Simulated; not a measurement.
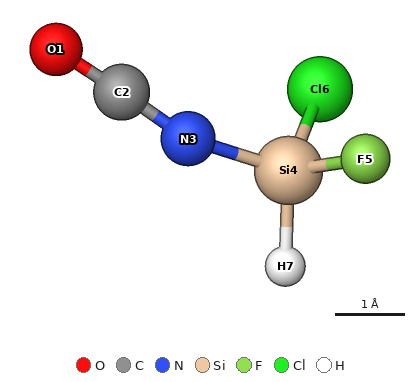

*The input geometry (ball-and-stick view, seen at a tilt; atoms are numbered from 1 in the order of the input).*

Bond lengths as drawn: Cl–Si 2.03 Å, C–N 1.20 Å, C–O 1.16 Å, F–Si 1.58 Å, H–Si 1.47 Å and N–Si 1.69 Å.

## CHClFNOSi: geometry relaxation

CHClFNOSi, SMILES O=C=N[SiH](F)Cl, computed with B3LYP/def2-SVP, RKS.

The geometry comes from this level: PBE0-D4/def2-TZVP. Figures and captions count atoms from 1; the log counts them from 0 in places.

**Input**
```yaml
crystal:
  periodic: [false, false, false]
  atoms:
    - {symbol: O, position_ang: [0.815200, -2.357500, 1.658700]}
    - {symbol: C, position_ang: [0.512200, -1.559700, 0.874600]}
    - {symbol: "N", position_ang: [0.199300, -0.771000, 0.028300]}
    - {symbol: Si, position_ang: [-0.274200, 0.722000, -0.596700]}
    - {symbol: F, position_ang: [0.917700, 1.292700, -1.464400]}
    - {symbol: Cl, position_ang: [-0.652900, 2.033600, 0.904000]}
    - {symbol: H, position_ang: [-1.456100, 0.571700, -1.450200]}
basis:
  gaussian: {orbitals: def2-SVP}
total_charge: 0
relax: {}
magnetization: {spin_polarized: false}
hamiltonian: {xc: {name: B3LYP}}
```

Hardware: 1 thread of Arm Neoverse V1, 24 GiB of memory available, shared host.

Launch command:
```bash
dft run input.yaml --threads 1 --pin off --max-ram 3480MiB --events-out events.jsonl --progress --plain --runs-dir runs
```

**Log**
```
The last accepted step is kept in runs//last_step.txt (removed where the run ends without a failure and the disk answers)
Functional definition: B3LYP
  name "B3LYP"
  parameter a0 = 0.2
  parameter ax = 0.72
  parameter ac = 0.81
  exchange = (1 - a0 - ax)*slater_x + ax*b88_x + a0*exact_x
  correlation = (1 - ac)*vwn_rpa_c + ac*lyp_c
994 factors; integrals over basis functions are off by at most 3.2e-4 eV
mean field evaluation 1: about -27694.1724 eV, gradient 5.9e1 eV
mean field evaluation 2: about -27687.9813 eV, gradient 8.4e1 eV
mean field evaluation 4: about -27700.1531 eV, gradient 3.3e0 eV
mean field evaluation 8: about -27700.1973 eV, gradient 3.3e-1 eV
mean field evaluation 16: about -27700.1975 eV, gradient 5.2e-5 eV
mean field -27700.19752476 eV, -1017.9634831668 hartree, gradient 5.2e-5 eV, S^2 0.000000; 0 other end points of the search recorded, 0 dependent functions left out
the calculation of the forces begins
reference -27700.19773936 eV, -1017.9634910531 hartree; 31, 31 occupied and 66, 66 virtual orbitals, 994 factors
relax step   1: F+E_penalty+E_count = -27700.19752476 eV  Δ(F+E_penalty+E_count) = +0.000e0 eV  max|allowed force component| = 9.799e-1 eV/Å  Δτ_max = 0.0000 Å  (28 SCF iters, accepted)
these checks for a lower state are left out or cut short: starts, cluster_reference, orbital_swaps, neighbouring_geometries, increment
994 factors; integrals over basis functions are off by at most 3.3e-4 eV
mean field -27700.23237553 eV, -1017.9647639089 hartree, gradient 2.6e-5 eV, S^2 0.000000; 0 other end points of the search recorded, 0 dependent functions left out
the calculation of the forces begins
reference -27700.23259069 eV, -1017.9647718158 hartree; 31, 31 occupied and 66, 66 virtual orbitals, 994 factors
relax step   2: F+E_penalty+E_count = -27700.23237553 eV  Δ(F+E_penalty+E_count) = -3.485e-2 eV  max|allowed force component| = 5.923e-1 eV/Å  Δτ_max = 0.0291 Å  (32 SCF iters, accepted)
these checks for a lower state are left out or cut short: starts, cluster_reference, orbital_swaps, neighbouring_geometries, increment
994 factors; integrals over basis functions are off by at most 3.3e-4 eV
mean field -27700.24050474 eV, -1017.9650626516 hartree, gradient 7.9e-6 eV, S^2 0.000000; 0 other end points of the search recorded, 0 dependent functions left out
the calculation of the forces begins
reference -27700.24071986 eV, -1017.9650705575 hartree; 31, 31 occupied and 66, 66 virtual orbitals, 994 factors
relax step   3: F+E_penalty+E_count = -27700.24050474 eV  Δ(F+E_penalty+E_count) = -8.129e-3 eV  max|allowed force component| = 1.377e-1 eV/Å  Δτ_max = 0.0143 Å  (34 SCF iters, accepted)
these checks for a lower state are left out or cut short: starts, cluster_reference, orbital_swaps, neighbouring_geometries, increment
994 factors; integrals over basis functions are off by at most 3.3e-4 eV
mean field evaluation 32: about -27700.2183 eV, gradient 1.6e-3 eV
mean field -27700.24151527 eV, -1017.9650997880 hartree, gradient 8.0e-6 eV, S^2 0.000000; 0 other end points of the search recorded, 0 dependent functions left out
the calculation of the forces begins
reference -27700.24173035 eV, -1017.9651076921 hartree; 31, 31 occupied and 66, 66 virtual orbitals, 994 factors
relax step   4: F+E_penalty+E_count = -27700.24151527 eV  Δ(F+E_penalty+E_count) = -1.011e-3 eV  max|allowed force component| = 1.002e-1 eV/Å  Δτ_max = 0.0080 Å  (34 SCF iters, accepted)
these checks for a lower state are left out or cut short: starts, cluster_reference, orbital_swaps, neighbouring_geometries, increment
994 factors; integrals over basis functions are off by at most 3.3e-4 eV
mean field -27700.24508171 eV, -1017.9652308523 hartree, gradient 2.2e-5 eV, S^2 0.000000; 0 other end points of the search recorded, 0 dependent functions left out
the calculation of the forces begins
reference -27700.24529689 eV, -1017.9652387599 hartree; 31, 31 occupied and 66, 66 virtual orbitals, 994 factors
relax step   5: F+E_penalty+E_count = -27700.24508171 eV  Δ(F+E_penalty+E_count) = -3.566e-3 eV  max|allowed force component| = 2.107e-1 eV/Å  Δτ_max = 0.0672 Å  (30 SCF iters, accepted)
these checks for a lower state are left out or cut short: starts, cluster_reference, orbital_swaps, neighbouring_geometries, increment
994 factors; integrals over basis functions are off by at most 3.3e-4 eV
mean field -27700.25062673 eV, -1017.9654346281 hartree, gradient 1.3e-5 eV, S^2 0.000000; 0 other end points of the search recorded, 0 dependent functions left out
the calculation of the forces begins
reference -27700.25084232 eV, -1017.9654425509 hartree; 31, 31 occupied and 66, 66 virtual orbitals, 994 factors
relax step   6: F+E_penalty+E_count = -27700.25062673 eV  Δ(F+E_penalty+E_count) = -5.545e-3 eV  max|allowed force component| = 2.549e-1 eV/Å  Δτ_max = 0.1226 Å  (31 SCF iters, accepted)
these checks for a lower state are left out or cut short: starts, cluster_reference, orbital_swaps, neighbouring_geometries, increment
994 factors; integrals over basis functions are off by at most 3.3e-4 eV
mean field -27700.25154502 eV, -1017.9654683745 hartree, gradient 8.5e-6 eV, S^2 0.000000; 0 other end points of the search recorded, 0 dependent functions left out
the calculation of the forces begins
reference -27700.25176038 eV, -1017.9654762890 hartree; 31, 31 occupied and 66, 66 virtual orbitals, 994 factors
relax step   7: F+E_penalty+E_count = -27700.25154502 eV  Δ(F+E_penalty+E_count) = -9.183e-4 eV  max|allowed force component| = 1.893e-1 eV/Å  Δτ_max = 0.0137 Å  (32 SCF iters, accepted)
these checks for a lower state are left out or cut short: starts, cluster_reference, orbital_swaps, neighbouring_geometries, increment
994 factors; integrals over basis functions are off by at most 3.3e-4 eV
mean field evaluation 64: about -27700.2526 eV, gradient 8.6e-6 eV
mean field -27700.25263687 eV, -1017.9655084993 hartree, gradient 8.6e-6 eV, S^2 0.000000; 0 other end points of the search recorded, 0 dependent functions left out
the calculation of the forces begins
reference -27700.25285204 eV, -1017.9655164066 hartree; 31, 31 occupied and 66, 66 virtual orbitals, 994 factors
relax step   8: F+E_penalty+E_count = -27700.25263687 eV  Δ(F+E_penalty+E_count) = -1.092e-3 eV  max|allowed force component| = 4.045e-2 eV/Å  Δτ_max = 0.0177 Å  (32 SCF iters, accepted)
these checks for a lower state are left out or cut short: starts, cluster_reference, orbital_swaps, neighbouring_geometries, increment
994 factors; integrals over basis functions are off by at most 3.3e-4 eV
mean field -27700.25274416 eV, -1017.9655124423 hartree, gradient 8.6e-6 eV, S^2 0.000000; 0 other end points of the search recorded, 0 dependent functions left out
the calculation of the forces begins
reference -27700.25295927 eV, -1017.9655203473 hartree; 31, 31 occupied and 66, 66 virtual orbitals, 994 factors
relax step   9: F+E_penalty+E_count = -27700.25274416 eV  Δ(F+E_penalty+E_count) = -1.073e-4 eV  max|allowed force component| = 1.948e-2 eV/Å  Δτ_max = 0.0110 Å  (33 SCF iters, accepted)
these checks for a lower state are left out or cut short: starts, cluster_reference, orbital_swaps, neighbouring_geometries, increment
994 factors; integrals over basis functions are off by at most 3.3e-4 eV
mean field -27700.25177221 eV, -1017.9654767236 hartree, gradient 7.9e-6 eV, S^2 0.000000; 0 other end points of the search recorded, 0 dependent functions left out
the calculation of the forces begins
reference -27700.25198697 eV, -1017.9654846158 hartree; 31, 31 occupied and 66, 66 virtual orbitals, 994 factors
relax step  10: F+E_penalty+E_count = -27700.25177221 eV  Δ(F+E_penalty+E_count) = +9.720e-4 eV  max|allowed force component| = 1.442e-1 eV/Å  Δτ_max = 0.0385 Å  (32 SCF iters, rejected (line search))
these checks for a lower state are left out or cut short: starts, cluster_reference, orbital_swaps, neighbouring_geometries, increment
994 factors; integrals over basis functions are off by at most 3.3e-4 eV
mean field -27700.25276348 eV, -1017.9655131523 hartree, gradient 1.9e-5 eV, S^2 0.000000; 0 other end points of the search recorded, 0 dependent functions left out
the calculation of the forces begins
reference -27700.25297855 eV, -1017.9655210560 hartree; 31, 31 occupied and 66, 66 virtual orbitals, 994 factors
relax step  11: F+E_penalty+E_count = -27700.25276348 eV  Δ(F+E_penalty+E_count) = -1.932e-5 eV  max|allowed force component| = 4.332e-3 eV/Å  Δτ_max = 0.0040 Å  (25 SCF iters, accepted)
994 factors; integrals over basis functions are off by at most 3.3e-4 eV
mean field evaluation 96: about -27700.2528 eV, gradient 5.4e-2 eV
```

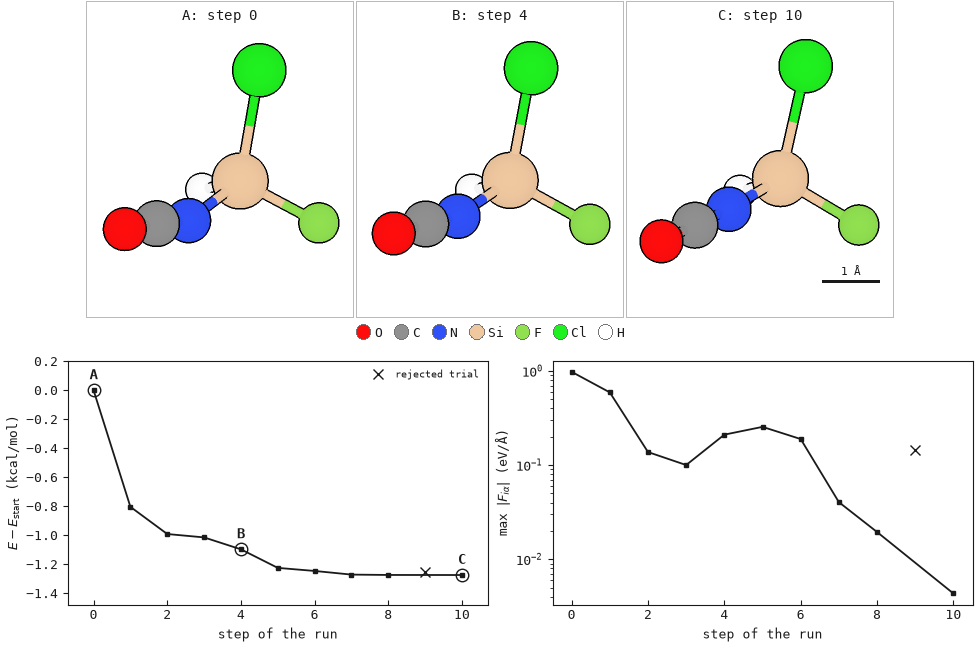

*Frames of the relaxation (ball-and-stick view, seen at a tilt) above the curves, on which the letters mark them (the first geometry is step 0 here and step 1 in the log).*

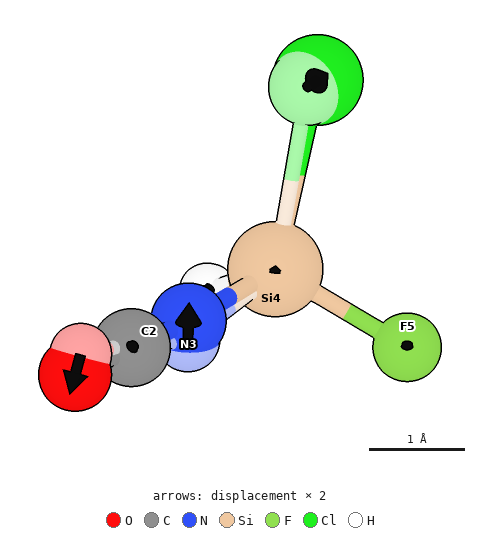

*Start (faint) and end (solid) with the displacements as black arrows, magnified 2 times (ball-and-stick view, seen at a tilt). The two geometries are laid on each other by the best rigid fit.*

The energy falls by 1.27 kcal/mol in 10 geometry steps. The largest force component goes from 0.98 to 0.0043 eV/Å. The line search rejected the trial step at point 9 (counted from 0) and went back. The largest moves after the best rigid fit, 0.22 Å, are those of O1 and N3. By element the largest moves are O 0.22 Å, N 0.22 Å, Cl 0.22 Å, H 0.06 Å, C 0.06 Å, F 0.05 Å. Among the contacts that change: Si4–F5 1.581 → 1.613 Å, Si4–Cl6 2.029 → 2.053 Å, N3–Si4 1.686 → 1.700 Å, O1–C2 1.159 → 1.167 Å. Among the angles that change: C2–N3–Si4 156.6° → 173.9°. (Atoms are counted from 1 in the order of the input.)

```
mean field -27700.25276348 eV, -1017.9655131523 hartree, gradient 1.9e-5 eV, S^2 0.000000; 1 other end points of the search recorded, 0 dependent functions left out
the calculation of the forces begins
reference -27700.25297855 eV, -1017.9655210560 hartree; 31, 31 occupied and 66, 66 virtual orbitals, 994 factors
Total energy: -27700.25297855 eV, -1017.9655210560 hartree
Atom 0 at     0.865979    -2.528914     1.526115 Å, force    -0.001139     0.002898    -0.002256 eV/Å
Atom 1 at     0.528830    -1.609688     0.891047 Å, force     0.001640    -0.004332     0.002675 eV/Å
Atom 2 at     0.174084    -0.673636     0.224431 Å, force    -0.000405     0.001602    -0.000222 eV/Å
Atom 3 at    -0.291864     0.754093    -0.572693 Å, force     0.002023     0.000213    -0.001290 eV/Å
Atom 4 at     0.951348     1.261263    -1.467359 Å, force    -0.002127    -0.001019     0.001048 eV/Å
Atom 5 at    -0.721756     2.215272     0.803829 Å, force    -0.000275     0.000485     0.000318 eV/Å
Atom 6 at    -1.445421     0.513410    -1.451070 Å, force     0.000283     0.000154    -0.000273 eV/Å
Dipole moment:    -0.247057    -0.001708    -0.122618 e Å
```

**Trajectory as extended XYZ (Å, eV, eV/Å), 11 frames, from step=1 to step=11**
```
7
Properties=species:S:1:pos:R:3:forces:R:3 step=1 energy=-27700.19752
O     0.8152   -2.3575    1.6587    0.2054  -0.5445   0.5451
C     0.5122   -1.5597    0.8746    0.0576  -0.1498   0.0302
N     0.1993   -0.7710    0.0283   -0.0712   0.1018  -0.2264
Si   -0.2742    0.7220   -0.5967   -0.9799  -0.2424  -0.0185
F     0.9177    1.2927   -1.4644    0.9620   0.4710  -0.7070
Cl   -0.6529    2.0336    0.9040   -0.1006   0.3762   0.4452
H    -1.4561    0.5717   -1.4502   -0.0732  -0.0122  -0.0686
7
Properties=species:S:1:pos:R:3:forces:R:3 step=2 energy=-27700.23238
O     0.8211   -2.3754    1.6673    0.0031  -0.0165   0.0132
C     0.5154   -1.5708    0.8813    0.0146  -0.0368  -0.0700
N     0.1989   -0.7738    0.0319    0.0600  -0.1908   0.2313
Si   -0.2791    0.7248   -0.6050   -0.5923   0.0244   0.2547
F     0.9244    1.3004   -1.4789    0.5087   0.2588  -0.3667
Cl   -0.6583    2.0561    0.9216    0.0147  -0.0479  -0.0619
H    -1.4612    0.5705   -1.4638   -0.0089   0.0088  -0.0006
7
Properties=species:S:1:pos:R:3:forces:R:3 step=3 energy=-27700.24051
O     0.8244   -2.3849    1.6683   -0.0065   0.0096  -0.0094
C     0.5169   -1.5767    0.8859    0.0085  -0.0145  -0.0867
N     0.1984   -0.7760    0.0403    0.0048  -0.0088   0.1377
Si   -0.2830    0.7265   -0.6058   -0.1066   0.0233   0.0533
F     0.9325    1.3093   -1.4865    0.0709   0.0240  -0.0563
Cl   -0.6614    2.0592    0.9159    0.0095  -0.0239  -0.0335
H    -1.4665    0.5743   -1.4638    0.0193  -0.0096  -0.0050
7
Properties=species:S:1:pos:R:3:forces:R:3 step=4 energy=-27700.24152
O     0.8268   -2.3908    1.6634   -0.0038   0.0029  -0.0014
C     0.5170   -1.5783    0.8864    0.0149  -0.0297  -0.0679
N     0.1959   -0.7731    0.0468   -0.0173   0.0589   0.1002
Si   -0.2853    0.7297   -0.6026    0.0271  -0.0149  -0.0408
F     0.9338    1.3082   -1.4881   -0.0254  -0.0137   0.0241
Cl   -0.6628    2.0656    0.9136    0.0018  -0.0057  -0.0164
H    -1.4641    0.5705   -1.4652    0.0027   0.0022   0.0022
7
Properties=species:S:1:pos:R:3:forces:R:3 step=5 energy=-27700.24508
O     0.8467   -2.4231    1.6242    0.0796  -0.2107   0.1941
C     0.5190   -1.5816    0.8899    0.0314  -0.0760  -0.0057
N     0.1770   -0.7408    0.1027   -0.0901   0.1826  -0.1853
Si   -0.2904    0.7346   -0.6019    0.0333   0.0501   0.0615
F     0.9429    1.2885   -1.4817   -0.0122   0.0011  -0.0167
Cl   -0.6734    2.0913    0.8919   -0.0249   0.0602  -0.0203
H    -1.4606    0.5629   -1.4707   -0.0170  -0.0073  -0.0275
7
Properties=species:S:1:pos:R:3:forces:R:3 step=6 energy=-27700.25063
O     0.8861   -2.5050    1.5505   -0.1061   0.2467  -0.1778
C     0.5276   -1.6062    0.8933    0.0149  -0.0328   0.0002
N     0.1490   -0.6954    0.1996    0.1051  -0.2549   0.1598
Si   -0.2946    0.7473   -0.5812    0.0462   0.1266   0.0339
F     0.9555    1.2553   -1.4693   -0.0422  -0.0272   0.0537
Cl   -0.7140    2.1864    0.8260    0.0219  -0.0115  -0.0370
H    -1.4484    0.5495   -1.4646   -0.0399  -0.0469  -0.0328
7
Properties=species:S:1:pos:R:3:forces:R:3 step=7 energy=-27700.25154
O     0.8757   -2.5111    1.5460   -0.0634   0.1616  -0.1141
C     0.5280   -1.6066    0.8926   -0.0005  -0.0115  -0.0112
N     0.1605   -0.6890    0.2035    0.0807  -0.1893   0.1184
Si   -0.2924    0.7494   -0.5795    0.0442   0.1013   0.0316
F     0.9529    1.2592   -1.4726   -0.0367  -0.0180   0.0492
Cl   -0.7164    2.1915    0.8227    0.0225  -0.0091  -0.0339
H    -1.4470    0.5384   -1.4583   -0.0469  -0.0350  -0.0401
7
Properties=species:S:1:pos:R:3:forces:R:3 step=8 energy=-27700.25264
O     0.8669   -2.5198    1.5355   -0.0046   0.0051  -0.0080
C     0.5283   -1.6083    0.8903    0.0130  -0.0245   0.0200
N     0.1726   -0.6809    0.2122   -0.0105   0.0061  -0.0062
Si   -0.2928    0.7519   -0.5754    0.0264   0.0405   0.0278
F     0.9507    1.2617   -1.4684   -0.0078   0.0005   0.0026
Cl   -0.7173    2.2058    0.8131    0.0050  -0.0187  -0.0215
H    -1.4471    0.5214   -1.4531   -0.0214  -0.0090  -0.0147
7
Properties=species:S:1:pos:R:3:forces:R:3 step=9 energy=-27700.25274
O     0.8655   -2.5267    1.5293    0.0036  -0.0108   0.0046
C     0.5288   -1.6096    0.8912   -0.0068   0.0195  -0.0104
N     0.1743   -0.6756    0.2213    0.0036  -0.0014   0.0031
Si   -0.2913    0.7540   -0.5733   -0.0151  -0.0192  -0.0058
F     0.9510    1.2625   -1.4679    0.0080   0.0019  -0.0036
Cl   -0.7212    2.2124    0.8053   -0.0007   0.0091   0.0086
H    -1.4458    0.5147   -1.4516    0.0073   0.0009   0.0035
7
Properties=species:S:1:pos:R:3:forces:R:3 step=10 energy=-27700.25177 accepted=F
O     0.8624   -2.5444    1.5048   -0.0128   0.0525  -0.0313
C     0.5291   -1.6085    0.8911   -0.0241   0.0400  -0.0233
N     0.1776   -0.6518    0.2513    0.0417  -0.1442   0.0361
Si   -0.2929    0.7578   -0.5732    0.0208  -0.0080   0.1024
F     0.9527    1.2563   -1.4675    0.0074   0.0190  -0.0350
Cl   -0.7247    2.2251    0.7960   -0.0180   0.0264  -0.0275
H    -1.4432    0.4973   -1.4483   -0.0152   0.0143  -0.0215
7
Properties=species:S:1:pos:R:3:forces:R:3 step=11 energy=-27700.25276
O     0.8660   -2.5289    1.5261   -0.0011   0.0029  -0.0023
C     0.5288   -1.6097    0.8910    0.0016  -0.0043   0.0027
N     0.1741   -0.6736    0.2244   -0.0004   0.0016  -0.0002
Si   -0.2919    0.7541   -0.5727    0.0020   0.0002  -0.0013
F     0.9513    1.2613   -1.4674   -0.0021  -0.0010   0.0010
Cl   -0.7218    2.2153    0.8038   -0.0003   0.0005   0.0003
H    -1.4454    0.5134   -1.4511    0.0003   0.0002  -0.0003
```

**Summary**

| quantity | value |
| --- | --- |
| outcome | converged |
| total energy | −1017.965521 hartree |
| basis functions | 97 |
| largest force | 0.005 eV/Å |
| SCF solution under orbital rotations | stable |
| dipole moment | 1.32 D |
| wall time | 70 s |
| peak memory | 0.21 GiB |
